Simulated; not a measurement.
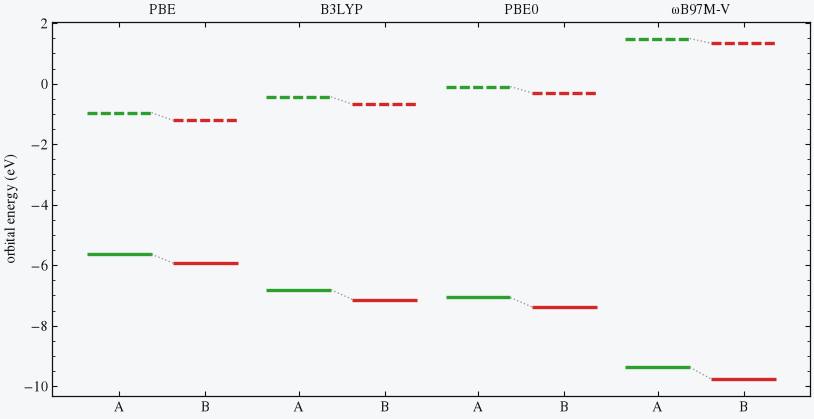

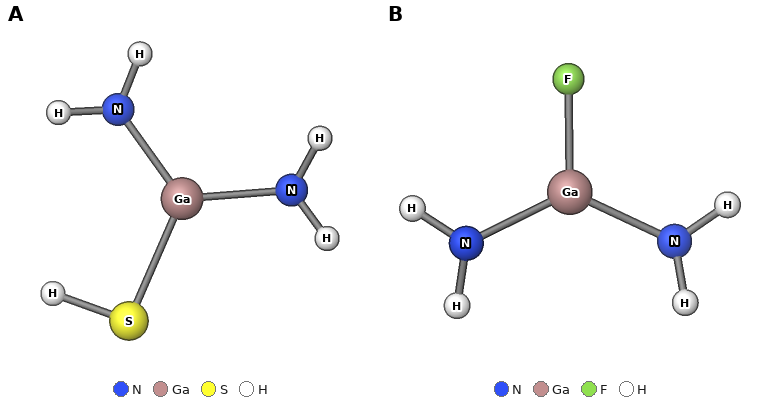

One change: A, GaN₂H₅S (SMILES [NH2][Ga]([NH2])[SH]), becomes B, GaN₂H₄F (SMILES [NH2][Ga]([NH2])[F]). SH on Ga is replaced by F. HOMO (solid) and LUMO (dashed) computed in def2-TZVPP at PBE0-D4/def2-TZVP geometries, both minima by their frequencies, gas phase. Empty levels above zero depend strongly on the basis.

### What does the change do to HOMO and LUMO?

PBE: the HOMO falls by 0.29 eV, the LUMO falls by 0.25 eV, and the separation goes from 4.68 to 4.72 eV. B3LYP: the HOMO falls by 0.33 eV, the LUMO falls by 0.24 eV, and the separation goes from 6.37 to 6.46 eV. PBE0: the HOMO falls by 0.31 eV, the LUMO falls by 0.21 eV, and the separation goes from 6.97 to 7.08 eV. ωB97M-V: the HOMO falls by 0.39 eV, the LUMO falls by 0.16 eV, and the separation goes from 10.87 to 11.10 eV.

### Do the functionals agree on the effect?

They agree on the direction for both levels; the HOMO shift lies between −0.39 and −0.29 eV and the LUMO shift between −0.25 and −0.16 eV, while the separations themselves differ by up to 6.4 eV between functionals.
